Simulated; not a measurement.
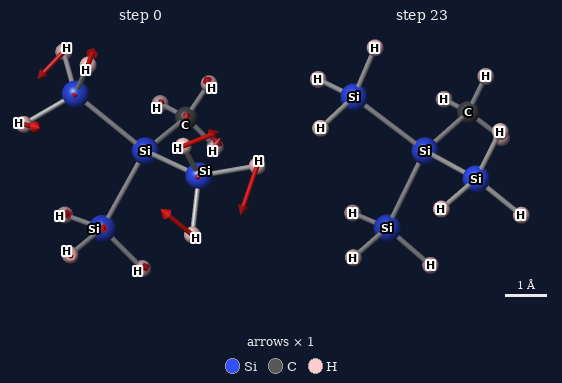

The structure of CH12Si4 before (left) and after (right) a relaxation, at one scale. The red arrows give the displacements, at their true length.

The picture is a ball-and-stick view, seen from a free direction.



Theory: RKS PBE0-D4/def2-TZVP. Settings: force threshold 0.005 eV/Å; at most 200 steps.

### Summarise the run.

The atom that moves furthest after the best rigid fit is an H atom (1.29 Å). By element the largest moves are H 1.29 Å, Si 0.20 Å, C 0.18 Å. Near-neighbour distances that change, for instance: H–Si 1.501 → 1.490 Å, Si–Si 2.343 → 2.339 Å. Among the angles between lasting bonds that change: Si–Si–H 113.8° → 110.8°, H–Si–H 106.0° → 108.5°, Si–Si–Si 105.5° → 107.8°. Among other motions, groups turn about Si–Si by about 55°, Si–Si by about 40°. The energy falls by 8.10 kJ/mol in 22 accepted moves (23 points after the start). The largest force component goes from 0.36 to 0.0036 eV/Å. The line search rejected the trial step at point 13 of the run, counted from 0. The forces were under the threshold at step 17 (counted from 0), but the run went on from there.

Run time: the PBE0-D4/def2-TZVP relaxation behind this (17 atoms in its input) took 44 s on one NVIDIA H100 GPU, with 4 threads of AMD EPYC 7R13. The command was `dft run in.yaml --threads 4 --pin off --events-out ev --progress --plain --max-ram 66560MiB --backend cuda --devices 0, --max-vram 37GiB`. The host and GPU were shared with other jobs. The program was a development build.
